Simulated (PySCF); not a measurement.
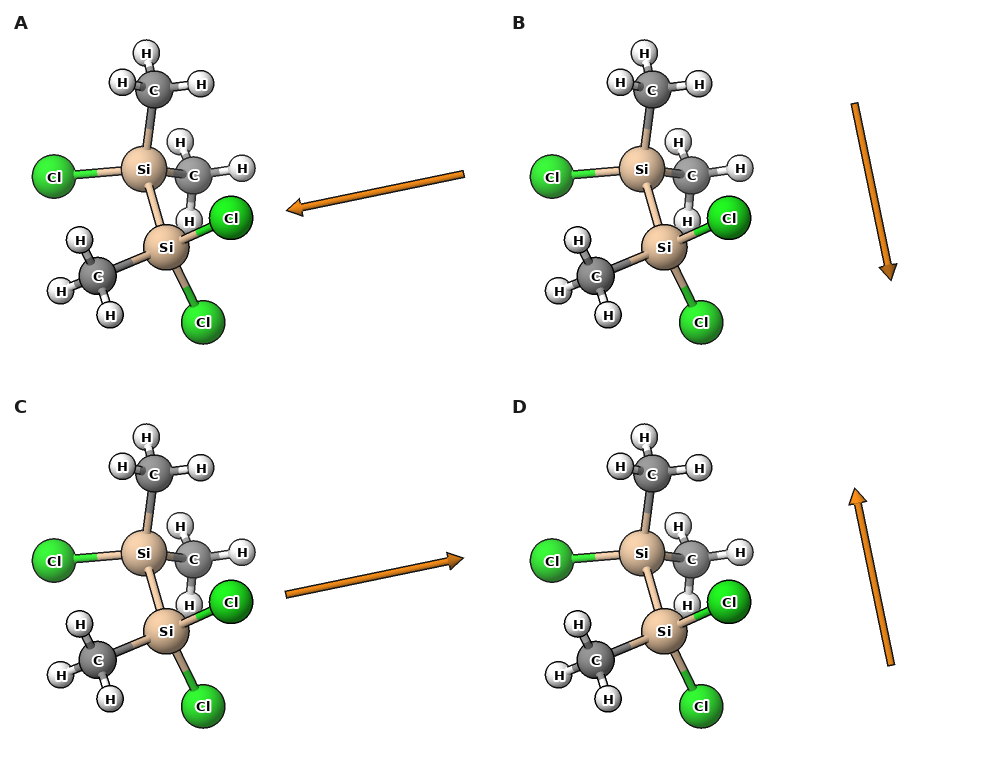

The same molecule four times, each with an arrow. Computed geometry: GFN2-xTB optimisation. No frequency run is at hand to confirm it as a minimum. Method: PBE0/pcSseg-1, gas phase (PySCF 2.14.0).

**Which arrow points along the dipole moment, from the negative to the positive end?**

D. The dipole moment is 1.40 D.

The geometry is semi-empirical. Around Si such bond lengths and angles can be off by a tenth of an ångström or more and by several degrees, and values that hang on the shape move with them.

Time and hardware: the PBE0/pcSseg-1 NMR shielding run behind this (17 atoms in its input) took 43 s on one thread (processor not recorded).
